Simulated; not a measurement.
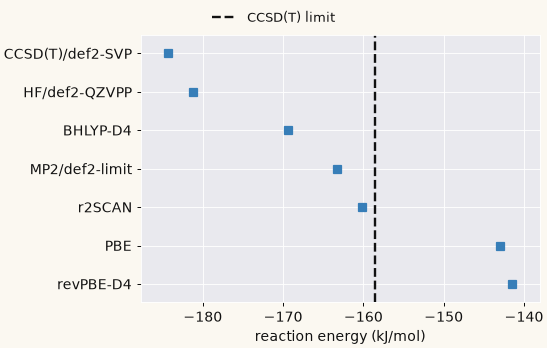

Electronic reaction energy of BSiH₃OF₂ (O[SiH2]B(F)F) + CH₄O (CO) → CH₃BF₂O (COB(F)F) + SiH₄O (O[SiH3]) (SMILES in brackets) at several levels (functionals in def2-TZVPP unless a basis is named), isolated molecules at PBE0-D4 triple-zeta geometries, minima by their frequencies, no zero-point or thermal terms. The line is frozen-core CCSD(T) at the basis limit (MP2 extrapolated from triple and quadruple zeta, plus CCSD(T) less MP2 in a smaller set). No dispersion term is added to r2SCAN and PBE. The distance of CCSD(T)/def2-SVP to the limit includes basis error.

### Which level comes closest to the line (CCSD(T) limit), and which misses most?

Closest r2SCAN (−160.2 kJ/mol), against −158.6 kJ/mol; farthest CCSD(T)/def2-SVP (−184.3 kJ/mol).

### What do zero-point energy and temperature add?

Zero-point change −2.1 kJ/mol; at 298.15 K and 1 bar the CCSD(T) limit plus thermal terms gives an enthalpy of reaction of −162.6 and a free energy of −159.9 kJ/mol (harmonic PBE0-D4 modes, ideal gas).

Caveats: one conformer of each flexible molecule.
